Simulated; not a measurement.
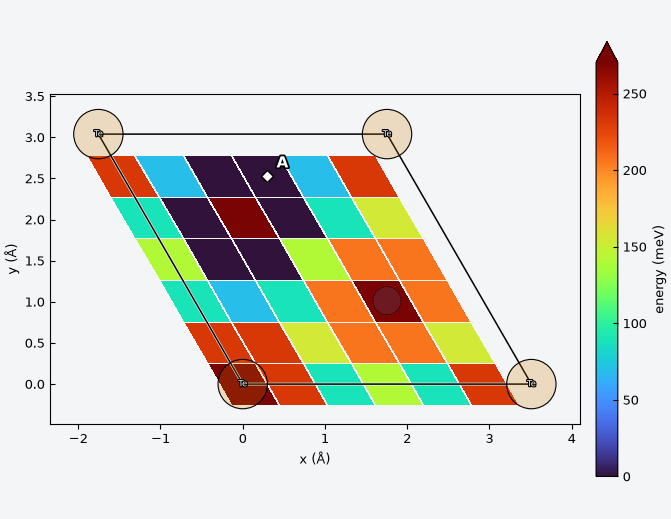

F on a two-dimensional sheet of Te₂W of the 1H type (3 atoms of substrate and one adsorbate in a 1 × 1 cell). 
- F is moved over the surface cell; relaxed at each place: the height of the adsorbate's atoms and the top layer of the substrate; the origin of the map has the adsorbate above Te2.
- Places are given modulo a cell vector. The map is drawn in real space over the plane of the surface.
- Grid: 6 × 6 points; 10 points were computed and 26 follow by symmetry.
- Energies are in meV, from the lowest grid point.
- At some places the adsorbate sinks to or below the level of the top layer. The magnetic moment jumps between some neighbouring points. With one adsorbate in each 1 × 1 cell, its nearest image is 3.5 Å away, so neighbouring adsorbates interact.
- All numbers below come from an electronic-structure code, DFT PBE+D3(BJ), scalar-relativistic, plane waves, PAW. Settings: cutoff 420 eV, k-mesh 9×9×1, gaussian smearing 0.05 eV, spin-polarised.

The picture shows one coloured cell a grid point, labelled circles for the atoms of the top layer and small ones for the second layer, the outline of one cell of the plane, one colour for all values above the top of the scale, the point A.

> Which way does the force act at A, and how strong is it?

A, at (3/6, 5/6) of the cell vectors, is not a stationary point. The computed force is 0.16 eV/Å in the plane, pointing down and right in the picture (components 0.10 and −0.13 eV/Å).

PAW datasets: the set soft_1.

The run behind this (4 atoms in its input) took 48 min on one thread of Arm Neoverse V2. Launch command: `dft run input.yaml --threads 1 --pin off --max-ram 3072MiB --backend cpu --events-out ev --progress --plain --runs-dir out`. The host was shared, and the program was a development build.
